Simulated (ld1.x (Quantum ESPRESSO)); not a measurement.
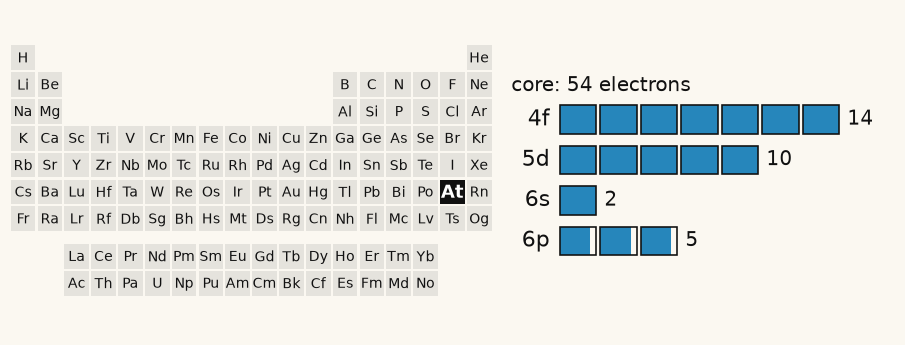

Left, the place of astatine in the periodic table; right, the valence shells of the reference configuration: a box for each of the 2l + 1 orbitals, shaded by the share of the shell that is filled, with the electron count at the right.

**Run report: At, pseudopotential generation (part 1 of 2)**

System: astatine (At, Z = 85), core [Xe], reference valence 4f14 5d10 6s2 6p5, valence charge 31.
Method: TM potential, PBE, scalar-relativistic, made with ld1.x (Quantum ESPRESSO) 7.5.

Input:
```
 &input
   title='At', zed=85., rel=1, dft='PBE', iswitch=3,
   config='[Xe] 4f14 5d10 6s2 6p5',
   nld=4, rlderiv=1.80, eminld=-16.0, emaxld=5.0, deld=0.04
 /
 &inputp
   pseudotype=2, tm=.true., lloc=-1, rcloc=0.65,
   nlcc=.true., new_core_ps=.true., rcore=0.52,
   file_pseudopw='At.UPF', file_wfcaegen='ae.wfc', file_wfcncgen='nc.wfc', file_beta='beta', file_chi='chi'
 /
4
6S  1  0   2.00   0.00  1.35  1.35  0.0
6P  2  1   5.00   0.00  1.65  1.65  0.0
5D  3  2  10.00   0.00  1.50  1.50  0.0
4F  4  3  14.00   0.00  0.60  0.60  0.0
 &test
   configts(1)='4f14 5d10 6s2 6p5'
 /
```

Input of the test run:
```
 &input
   title='At', zed=85., rel=1, dft='PBE', iswitch=2,
   config='[Xe] 4f14 5d10 6s2 6p5'
 /
 &test
   file_pseudo='At.UPF', nconf=8,
   configts(1)='4f14 5d10 6s2 6p5',
   configts(2)='4f14 5d10 6s2 6p4',
   configts(3)='4f14 5d10 6s2 6p3',
   configts(4)='4f14 5d10 6s2 6p2',
   configts(5)='4f14 5d10 6s2 6p1',
   configts(6)='4f14 5d10 6s2 6p5.3',
   configts(7)='4f14 5d9 6s2 6p6',
   configts(8)='4f14 5d9 6s2 6p5'
 /
```

Run as:
```bash
ld1.x < At.in > At.out
```

The program's output:
```
     Program LD1 v.7.5
     --------------------------- All-electron run ----------------------------

     At
     scalar relativistic calculation

     atomic number is 85.00
     dft =PBE   lsd =0 sic =0 latt =0  beta=0.20 tr2=1.0E-14
     Exchange-correlation= PBE
                           (   1   4   3   4   0   0   0)
     mesh =1285 r(mesh) = 100.21809 a.u. xmin = -7.00 dx = 0.01250
     1 Ry =  13.60569312 eV, c = 137.03599908

     n l     nl                  e(Ry)          e(Ha)          e(eV)
     1 0     1S 1( 2.00)     -7051.8143     -3525.9072    -95944.8215
     2 0     2S 1( 2.00)     -1278.3993      -639.1996    -17393.5081
     2 1     2P 1( 6.00)     -1086.8586      -543.4293    -14787.4641
     3 0     3S 1( 2.00)      -311.9139      -155.9569     -4243.8047
     3 1     3P 1( 6.00)      -257.5942      -128.7971     -3504.7476
     4 0     4S 1( 2.00)       -73.4660       -36.7330      -999.5559
     4 1     4P 1( 6.00)       -55.6838       -27.8419      -757.6169
     3 2     3D 1(10.00)      -204.8386      -102.4193     -2786.9709
     5 0     5S 1( 2.00)       -13.7093        -6.8546      -186.5245
     5 1     5P 1( 6.00)        -8.5867        -4.2934      -116.8281
     4 2     4D 1(10.00)       -35.9179       -17.9590      -488.6882
     4 3     4F 1(14.00)       -14.2949        -7.1475      -194.4923
     5 2     5D 1(10.00)        -2.9123        -1.4561       -39.6237
     6 0     6S 1( 2.00)        -1.4240        -0.7120       -19.3740
     6 1     6P 1( 5.00)        -0.4900        -0.2450        -6.6669

     final scf error:  7.9E-16 reached in  26 iterations

     Etot =  -45735.860677 Ry,  -22867.930338 Ha, -622268.085087 eV

     Ekin =   52288.473810 Ry,   26144.236905 Ha,  711420.928535 eV
     Encl = -114639.010834 Ry,  -57319.505417 Ha,-1559743.201325 eV
     Eh   =   17436.947746 Ry,    8718.473873 Ha,  237241.760040 eV
     Exc  =    -822.271400 Ry,    -411.135700 Ha,  -11187.572337 eV

     normalization and overlap integrals

     s(1S/1S) =  1.000000  <r> =   0.0153  <r2> =    0.0003  r(max) =   0.0093
     s(2S/2S) =  1.000000  <r> =   0.0643  <r2> =    0.0049  r(max) =   0.0541
     s(2P/2P) =  1.000000  <r> =   0.0588  <r2> =    0.0042  r(max) =   0.0454
     s(3S/3S) =  1.000000  <r> =   0.1659  <r2> =    0.0315  r(max) =   0.1526
     s(3P/3P) =  1.000000  <r> =   0.1685  <r2> =    0.0329  r(max) =   0.1545
     s(4S/4S) =  1.000000  <r> =   0.3632  <r2> =    0.1488  r(max) =   0.3438
     s(4P/4P) =  1.000000  <r> =   0.3884  <r2> =    0.1713  r(max) =   0.3614
     s(3D/3D) =  1.000000  <r> =   0.1528  <r2> =    0.0273  r(max) =   0.1265
     s(5S/5S) =  1.000000  <r> =   0.7885  <r2> =    0.6956  r(max) =   0.7370
     s(5P/5P) =  1.000000  <r> =   0.8950  <r2> =    0.9011  r(max) =   0.8248
     s(4D/4D) =  1.000000  <r> =   0.4064  <r2> =    0.1903  r(max) =   0.3706
     s(4F/4F) =  1.000000  <r> =   0.4177  <r2> =    0.2071  r(max) =   0.3270
     s(5D/5D) =  1.000000  <r> =   1.1226  <r2> =    1.4476  r(max) =   0.9703
     s(6S/6S) =  1.000000  <r> =   1.9533  <r2> =    4.3023  r(max) =   1.7029
     s(6P/6P) =  1.000000  <r> =   2.6349  <r2> =    7.9908  r(max) =   2.1866

     ------------------------ End of All-electron run ------------------------

     --------------------- Generating NC pseudopotential ---------------------

      Generating local potential from pseudized AE potential:
      Matching radius rcloc =   0.6500

      Local pseudo, rcloc= 0.642 Estimated cut-off energy=    59.24 Ry

      Computing core charge for nlcc:

       r > 0.53 : true rho core
      Core charge pseudized with two Bessel functions
      Integrated core pseudo-charge :  35.10

      Wfc   6S  rcut= 1.360  Using Troullier-Martins method

      Wfc   6P  rcut= 1.661  Using Troullier-Martins method

      Wfc   5D  rcut= 1.503  Using Troullier-Martins method

      Wfc   4F  rcut= 0.596  Using Troullier-Martins method

     ------------------- End of pseudopotential generation -------------------

     --------------------------- All-electron run ----------------------------

     At
     scalar relativistic calculation

     atomic number is 85.00
     dft =PBE   lsd =0 sic =0 latt =0  beta=0.20 tr2=1.0E-14
     Exchange-correlation= PBE
                           (   1   4   3   4   0   0   0)
     mesh =1285 r(mesh) = 100.21809 a.u. xmin = -7.00 dx = 0.01250
     1 Ry =  13.60569312 eV, c = 137.03599908

     n l     nl                  e(Ry)          e(Ha)          e(eV)
     1 0     1S 1( 2.00)     -7051.8143     -3525.9072    -95944.8215
     2 0     2S 1( 2.00)     -1278.3993      -639.1996    -17393.5081
     2 1     2P 1( 6.00)     -1086.8586      -543.4293    -14787.4641
     3 0     3S 1( 2.00)      -311.9139      -155.9569     -4243.8047
     3 1     3P 1( 6.00)      -257.5942      -128.7971     -3504.7476
     4 0     4S 1( 2.00)       -73.4660       -36.7330      -999.5559
     4 1     4P 1( 6.00)       -55.6838       -27.8419      -757.6169
     3 2     3D 1(10.00)      -204.8386      -102.4193     -2786.9709
     5 0     5S 1( 2.00)       -13.7093        -6.8546      -186.5245
     5 1     5P 1( 6.00)        -8.5867        -4.2934      -116.8281
     4 2     4D 1(10.00)       -35.9179       -17.9590      -488.6882
     4 3     4F 1(14.00)       -14.2949        -7.1475      -194.4923
     5 2     5D 1(10.00)        -2.9123        -1.4561       -39.6237
     6 0     6S 1( 2.00)        -1.4240        -0.7120       -19.3740
     6 1     6P 1( 5.00)        -0.4900        -0.2450        -6.6669

     final scf error:  7.9E-16 reached in  26 iterations

     Etot =  -45735.860677 Ry,  -22867.930338 Ha, -622268.085087 eV

     Ekin =   52288.473810 Ry,   26144.236905 Ha,  711420.928535 eV
     Encl = -114639.010834 Ry,  -57319.505417 Ha,-1559743.201325 eV
     Eh   =   17436.947746 Ry,    8718.473873 Ha,  237241.760040 eV
     Exc  =    -822.271400 Ry,    -411.135700 Ha,  -11187.572337 eV

     normalization and overlap integrals

     s(1S/1S) =  1.000000  <r> =   0.0153  <r2> =    0.0003  r(max) =   0.0093
     s(2S/2S) =  1.000000  <r> =   0.0643  <r2> =    0.0049  r(max) =   0.0541
     s(2P/2P) =  1.000000  <r> =   0.0588  <r2> =    0.0042  r(max) =   0.0454
     s(3S/3S) =  1.000000  <r> =   0.1659  <r2> =    0.0315  r(max) =   0.1526
     s(3P/3P) =  1.000000  <r> =   0.1685  <r2> =    0.0329  r(max) =   0.1545
     s(4S/4S) =  1.000000  <r> =   0.3632  <r2> =    0.1488  r(max) =   0.3438
     s(4P/4P) =  1.000000  <r> =   0.3884  <r2> =    0.1713  r(max) =   0.3614
     s(3D/3D) =  1.000000  <r> =   0.1528  <r2> =    0.0273  r(max) =   0.1265
     s(5S/5S) =  1.000000  <r> =   0.7885  <r2> =    0.6956  r(max) =   0.7370
     s(5P/5P) =  1.000000  <r> =   0.8950  <r2> =    0.9011  r(max) =   0.8248
     s(4D/4D) =  1.000000  <r> =   0.4064  <r2> =    0.1903  r(max) =   0.3706
     s(4F/4F) =  1.000000  <r> =   0.4177  <r2> =    0.2071  r(max) =   0.3270
     s(5D/5D) =  1.000000  <r> =   1.1226  <r2> =    1.4476  r(max) =   0.9703
     s(6S/6S) =  1.000000  <r> =   1.9533  <r2> =    4.3023  r(max) =   1.7029
     s(6P/6P) =  1.000000  <r> =   2.6349  <r2> =    7.9908  r(max) =   2.1866

     ------------------------ End of All-electron run ------------------------

     Computing logarithmic derivative in   1.80150
     Computing logarithmic derivative in   1.80150
     Computing the partial wave expansion
     R is outside the sphere for l=    0 j= 0.00
     R is outside the sphere for l=    1 j= 0.00
     R is outside the sphere for l=    2 j= 0.00
     R is outside the sphere for l=    3 j= 0.00

     ---------------------- Testing the pseudopotential ----------------------

     At
     scalar relativistic calculation

     atomic number is 85.00   valence charge is 31.00
     dft =PBE   lsd =0 sic =0 latt =0  beta=0.20 tr2=1.0E-14
     mesh =1285 r(mesh) = 100.21809 xmin = -7.00 dx = 0.01250

     n l     nl             e AE (Ry)        e PS (Ry)    De AE-PS (Ry)
     4 3     4F   1(14.00)      -14.29492      -14.29513        0.00021
     3 2     5D   1(10.00)       -2.91229       -2.91230        0.00002
     1 0     6S   1( 2.00)       -1.42396       -1.42394       -0.00002
     2 1     6P   1( 5.00)       -0.49001       -0.48999       -0.00001

     eps = 4.3E-15  iter =  6

     Etot =  -45735.860677 Ry,  -22867.930338 Ha, -622268.085087 eV
     Etotps = -1350.920371 Ry,    -675.460185 Ha,  -18380.207999 eV

     Ekin =    1749.073180 Ry,     874.536590 Ha,   23797.352942 eV
     Encl =   -3209.833435 Ry,   -1604.916717 Ha,  -43672.008691 eV
     Ehrt =     952.055464 Ry,     476.027732 Ha,   12953.374481 eV
     Ecxc =    -298.638896 Ry,    -149.319448 Ha,   -4063.189172 eV
     (Ecc =    -174.942875 Ry,     -87.471437 Ha,   -2380.219065 eV)
     Epseu=    -543.576685 Ry,    -271.788342 Ha,   -7395.737558 eV

     ---------------------- End of pseudopotential test ----------------------
```

Output of the test run (extracts):
```
     ---------------------- Testing the pseudopotential ----------------------

     At
     scalar relativistic calculation

     atomic number is 85.00   valence charge is 31.00
     dft =PBE   lsd =0 sic =0 latt =0  beta=0.20 tr2=1.0E-14
     mesh =1285 r(mesh) = 100.21809 xmin = -7.00 dx = 0.01250

     n l     nl             e AE (Ry)        e PS (Ry)    De AE-PS (Ry)
     4 3     4F   1(14.00)      -14.29492      -14.29513        0.00021
     3 2     5D   1(10.00)       -2.91229       -2.91230        0.00002
     1 0     6S   1( 2.00)       -1.42396       -1.42394       -0.00002
     2 1     6P   1( 5.00)       -0.49001       -0.48999       -0.00001

     eps = 1.5E-15  iter =  8

     Etot =  -45735.860677 Ry,  -22867.930339 Ha, -622268.085088 eV
     Etotps = -1350.920371 Ry,    -675.460186 Ha,  -18380.208002 eV

     Ekin =    1749.073187 Ry,     874.536593 Ha,   23797.353026 eV
     Encl =   -3209.833438 Ry,   -1604.916719 Ha,  -43672.008728 eV
     Ehrt =     952.055465 Ry,     476.027732 Ha,   12953.374492 eV
     Ecxc =    -298.638896 Ry,    -149.319448 Ha,   -4063.189174 eV
     (Ecc =    -174.942875 Ry,     -87.471437 Ha,   -2380.219065 eV)
     Epseu=    -543.576689 Ry,    -271.788344 Ha,   -7395.737618 eV

     ---------------------- End of pseudopotential test ----------------------

     ---------------------- Testing the pseudopotential ----------------------

     At
     scalar relativistic calculation

     atomic number is 85.00   valence charge is 31.00
     dft =PBE   lsd =0 sic =0 latt =0  beta=0.20 tr2=1.0E-14
     mesh =1285 r(mesh) = 100.21809 xmin = -7.00 dx = 0.01250

     n l     nl             e AE (Ry)        e PS (Ry)    De AE-PS (Ry)
     4 3     4F   1(14.00)      -14.95863      -14.95595       -0.00268
     3 2     5D   1(10.00)       -3.57084       -3.57105        0.00021
     1 0     6S   1( 2.00)       -2.04817       -2.04852        0.00034
     2 1     6P   1( 4.00)       -1.06332       -1.06352        0.00020

     eps = 5.6E-15  iter = 10

     Etot =  -45735.090097 Ry,  -22867.545049 Ha, -622257.600817 eV
     Etotps = -1350.149318 Ry,    -675.074659 Ha,  -18369.717292 eV
     dEtot_ae =       0.770580 Ry
     dEtot_ps =       0.771053 Ry,   Delta E=      -0.000473 Ry

     Ekin =    1748.793480 Ry,     874.396740 Ha,   23793.547418 eV
     Encl =   -3189.380995 Ry,   -1594.690497 Ha,  -43393.739063 eV
     Ehrt =     932.218751 Ry,     466.109376 Ha,   12683.482253 eV
     Ecxc =    -298.092324 Ry,    -149.046162 Ha,   -4055.752676 eV
     (Ecc =    -174.942875 Ry,     -87.471437 Ha,   -2380.219065 eV)
     Epseu=    -543.688231 Ry,    -271.844115 Ha,   -7397.255223 eV

     ---------------------- End of pseudopotential test ----------------------

     ---------------------- Testing the pseudopotential ----------------------

     At
     scalar relativistic calculation

     atomic number is 85.00   valence charge is 31.00
     dft =PBE   lsd =0 sic =0 latt =0  beta=0.20 tr2=1.0E-14
     mesh =1285 r(mesh) = 100.21809 xmin = -7.00 dx = 0.01250

     n l     nl             e AE (Ry)        e PS (Ry)    De AE-PS (Ry)
     4 3     4F   1(14.00)      -15.70901      -15.69915       -0.00986  !
     3 2     5D   1(10.00)       -4.31089       -4.31026       -0.00063
     1 0     6S   1( 2.00)       -2.73701       -2.73768        0.00067
     2 1     6P   1( 3.00)       -1.69580       -1.69614        0.00034

     eps = 7.6E-15  iter = 10

     Etot =  -45733.715500 Ry,  -22866.857750 Ha, -622238.898465 eV
     Etotps = -1348.773741 Ry,    -674.386870 Ha,  -18351.001611 eV
     dEtot_ae =       2.145177 Ry
     dEtot_ps =       2.146630 Ry,   Delta E=      -0.001453 Ry

     Ekin =    1748.406070 Ry,     874.203035 Ha,   23788.276444 eV
     Encl =   -3166.379578 Ry,   -1583.189789 Ha,  -43080.788847 eV
     Ehrt =     910.636412 Ry,     455.318206 Ha,   12389.839572 eV
     Ecxc =    -297.473855 Ry,    -148.736927 Ha,   -4047.337982 eV
     (Ecc =    -174.942875 Ry,     -87.471437 Ha,   -2380.219065 eV)
     Epseu=    -543.962790 Ry,    -271.981395 Ha,   -7400.990798 eV

     ---------------------- End of pseudopotential test ----------------------

     ---------------------- Testing the pseudopotential ----------------------

     At
     scalar relativistic calculation

     atomic number is 85.00   valence charge is 31.00
     dft =PBE   lsd =0 sic =0 latt =0  beta=0.20 tr2=1.0E-14
     mesh =1285 r(mesh) = 100.21809 xmin = -7.00 dx = 0.01250

     n l     nl             e AE (Ry)        e PS (Ry)    De AE-PS (Ry)
     4 3     4F   1(14.00)      -16.53087      -16.50807       -0.02280  !
     3 2     5D   1(10.00)       -5.11648       -5.11322       -0.00326
     1 0     6S   1( 2.00)       -3.47531       -3.47599        0.00068
     2 1     6P   1( 2.00)       -2.37418       -2.37426        0.00008

     eps = 7.1E-15  iter = 10

     Etot =  -45731.684975 Ry,  -22865.842487 Ha, -622211.271761 eV
     Etotps = -1346.741917 Ry,    -673.370959 Ha,  -18323.357243 eV
     dEtot_ae =       4.175703 Ry
     dEtot_ps =       4.178454 Ry,   Delta E=      -0.002751 Ry

     Ekin =    1747.929866 Ry,     873.964933 Ha,   23781.797361 eV
     Encl =   -3141.342187 Ry,   -1570.671093 Ha,  -42740.137786 eV
     Ehrt =     887.901576 Ry,     443.950788 Ha,   12080.516368 eV
     Ecxc =    -296.810185 Ry,    -148.405093 Ha,   -4038.308299 eV
     (Ecc =    -174.942875 Ry,     -87.471437 Ha,   -2380.219065 eV)
     Epseu=    -544.420988 Ry,    -272.210494 Ha,   -7407.224887 eV

     ---------------------- End of pseudopotential test ----------------------

     ---------------------- Testing the pseudopotential ----------------------

     At
     scalar relativistic calculation

     atomic number is 85.00   valence charge is 31.00
     dft =PBE   lsd =0 sic =0 latt =0  beta=0.20 tr2=1.0E-14
     mesh =1285 r(mesh) = 100.21809 xmin = -7.00 dx = 0.01250

     n l     nl             e AE (Ry)        e PS (Ry)    De AE-PS (Ry)
     4 3     4F   1(14.00)      -17.41501      -17.37213       -0.04288  !
     3 2     5D   1(10.00)       -5.97766       -5.96923       -0.00843  !
     1 0     6S   1( 2.00)       -4.25365       -4.25373        0.00007
     2 1     6P   1( 1.00)       -3.09022       -3.08929       -0.00093

     eps = 3.5E-16  iter =  9

     Etot =  -45728.957083 Ry,  -22864.478542 Ha, -622174.156906 eV
     Etotps = -1344.012959 Ry,    -672.006479 Ha,  -18286.227871 eV
     dEtot_ae =       6.903594 Ry
     dEtot_ps =       6.907412 Ry,   Delta E=      -0.003818 Ry

     Ekin =    1747.375992 Ry,     873.687996 Ha,   23774.261524 eV
     Encl =   -3114.593875 Ry,   -1557.296938 Ha,  -42376.208467 eV
     Ehrt =     864.401902 Ry,     432.200951 Ha,   11760.787018 eV
     Ecxc =    -296.121821 Ry,    -148.060911 Ha,   -4028.942626 eV
     (Ecc =    -174.942875 Ry,     -87.471437 Ha,   -2380.219065 eV)
     Epseu=    -545.075157 Ry,    -272.537579 Ha,   -7416.125320 eV

     ---------------------- End of pseudopotential test ----------------------

     ---------------------- Testing the pseudopotential ----------------------

     At
     scalar relativistic calculation

     atomic number is 85.00   valence charge is 31.00
     dft =PBE   lsd =0 sic =0 latt =0  beta=0.20 tr2=1.0E-14
     mesh =1285 r(mesh) = 100.21809 xmin = -7.00 dx = 0.01250

     n l     nl             e AE (Ry)        e PS (Ry)    De AE-PS (Ry)
     4 3     4F   1(14.00)      -14.11652      -14.11699        0.00047
     3 2     5D   1(10.00)       -2.73457       -2.73444       -0.00014
     1 0     6S   1( 2.00)       -1.25310       -1.25300       -0.00010
     2 1     6P   1( 5.30)       -0.33280       -0.33274       -0.00006

     eps = 8.1E-15  iter = 10

     Etot =  -45735.983842 Ry,  -22867.991921 Ha, -622269.760839 eV
     Etotps = -1351.043585 Ry,    -675.521793 Ha,  -18381.884414 eV
     dEtot_ae =      -0.123165 Ry
     dEtot_ps =      -0.123214 Ry,   Delta E=       0.000049 Ry

     Ekin =    1749.131858 Ry,     874.565929 Ha,   23798.151298 eV
     Encl =   -3215.347532 Ry,   -1607.673766 Ha,  -43747.031805 eV
     Ehrt =     957.525215 Ry,     478.762608 Ha,   13027.794237 eV
     Ecxc =    -298.783215 Ry,    -149.391608 Ha,   -4065.152736 eV
     (Ecc =    -174.942875 Ry,     -87.471437 Ha,   -2380.219065 eV)
     Epseu=    -543.569912 Ry,    -271.784956 Ha,   -7395.645408 eV

     ---------------------- End of pseudopotential test ----------------------

     ---------------------- Testing the pseudopotential ----------------------

     At
     scalar relativistic calculation

     atomic number is 85.00   valence charge is 31.00
     dft =PBE   lsd =0 sic =0 latt =0  beta=0.20 tr2=1.0E-14
     mesh =1285 r(mesh) = 100.21809 xmin = -7.00 dx = 0.01250

     n l     nl             e AE (Ry)        e PS (Ry)    De AE-PS (Ry)
     4 3     4F   1(14.00)      -14.77789      -14.82835        0.05046  !
     3 2     5D   1( 9.00)       -3.24909       -3.27939        0.03030  !
     1 0     6S   1( 2.00)       -1.56272       -1.56945        0.00673  !
     2 1     6P   1( 6.00)       -0.56167       -0.56173        0.00006

     eps = 5.6E-15  iter = 18

     Etot =  -45733.306844 Ry,  -22866.653422 Ha, -622233.338416 eV
     Etotps = -1348.351053 Ry,    -674.175527 Ha,  -18345.250650 eV
     dEtot_ae =       2.553833 Ry
     dEtot_ps =       2.569318 Ry,   Delta E=      -0.015485 Ry

     Ekin =    1744.654058 Ry,     872.327029 Ha,   23737.227714 eV
     Encl =   -3193.025181 Ry,   -1596.512590 Ha,  -43443.320745 eV
     Ehrt =     940.338665 Ry,     470.169332 Ha,   12793.959304 eV
     Ecxc =    -297.909937 Ry,    -148.954968 Ha,   -4053.271176 eV
     (Ecc =    -174.942875 Ry,     -87.471437 Ha,   -2380.219065 eV)
     Epseu=    -542.408658 Ry,    -271.204329 Ha,   -7379.845747 eV

     ---------------------- End of pseudopotential test ----------------------

     ---------------------- Testing the pseudopotential ----------------------

     At
     scalar relativistic calculation

     atomic number is 85.00   valence charge is 31.00
     dft =PBE   lsd =0 sic =0 latt =0  beta=0.20 tr2=1.0E-14
     mesh =1285 r(mesh) = 100.21809 xmin = -7.00 dx = 0.01250

     n l     nl             e AE (Ry)        e PS (Ry)    De AE-PS (Ry)
     4 3     4F   1(14.00)      -15.46288      -15.50777        0.04490  !
     3 2     5D   1( 9.00)       -3.92796       -3.95706        0.02911  !
     1 0     6S   1( 2.00)       -2.20735       -2.21408        0.00673  !
     2 1     6P   1( 5.00)       -1.15828       -1.15772       -0.00056

     eps = 2.8E-15  iter = 18

     Etot =  -45732.452603 Ry,  -22866.226301 Ha, -622221.715877 eV
     Etotps = -1347.496614 Ry,    -673.748307 Ha,  -18333.625420 eV
     dEtot_ae =       3.408074 Ry
     dEtot_ps =       3.423757 Ry,   Delta E=      -0.015682 Ry

     Ekin =    1744.359209 Ry,     872.179604 Ha,   23733.216093 eV
     Encl =   -3171.999996 Ry,   -1585.999998 Ha,  -43157.258525 eV
     Ehrt =     919.980471 Ry,     459.990236 Ha,   12516.971972 eV
     Ecxc =    -297.323066 Ry,    -148.661533 Ha,   -4045.286394 eV
     (Ecc =    -174.942875 Ry,     -87.471437 Ha,   -2380.219065 eV)
     Epseu=    -542.513233 Ry,    -271.256617 Ha,   -7381.268566 eV

     ---------------------- End of pseudopotential test ----------------------
```

(Continued in part 2.) Outcome of the run: generated, with a ghost state; 4f isn't converged at 400 Ry in the Bessel test.

The calculation behind this took 1.7 s of wall time on one thread (processor not recorded).
